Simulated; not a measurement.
# Emission and its phonon sideband, S = 2.8

A model of a colour centre with displaced harmonic modes; the modes are chosen for illustration and stand for no material. The left panel shows three vibrations and how strongly an electronic transition excites each, the right one the spectrum that follows, at 77 K, 200 K and 400 K. The transition without any vibration lies at 3.250 eV (dashed).

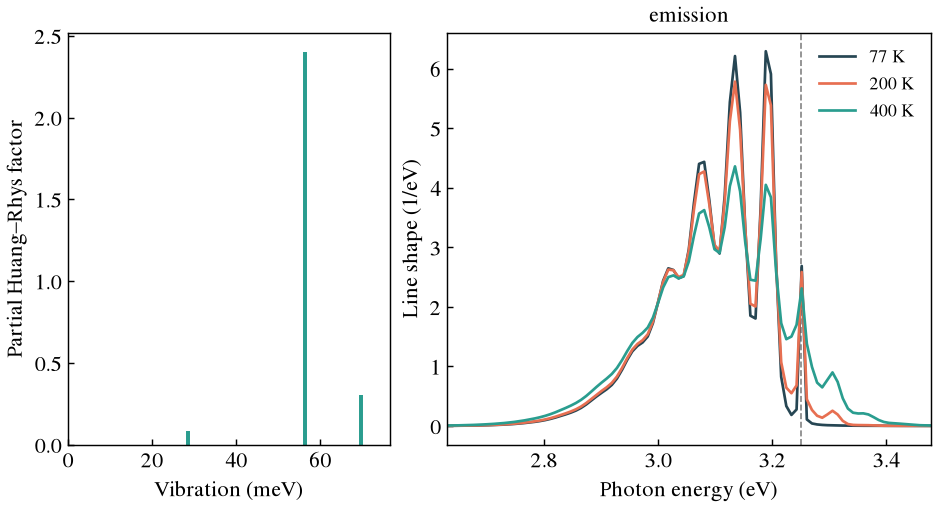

The Huang–Rhys factors add up to 2.79, the mean number of quanta that the transition leaves behind at low temperature. The mode at 56.5 meV carries the largest part of the relaxation energy, which is 0.16 eV in all. At absolute zero the zero-phonon line has a share exp(−2.79) = 0.061 of the line shape, before the factor of the photon energy that emission and absorption add; the rest makes the sideband.

Unless a measurement is named, the values are calculated.

Measured cost: 0.33 s on 1 thread of AMD EPYC 7R43 (Zen 3), shared host (sum-sidebands (post-processing)).
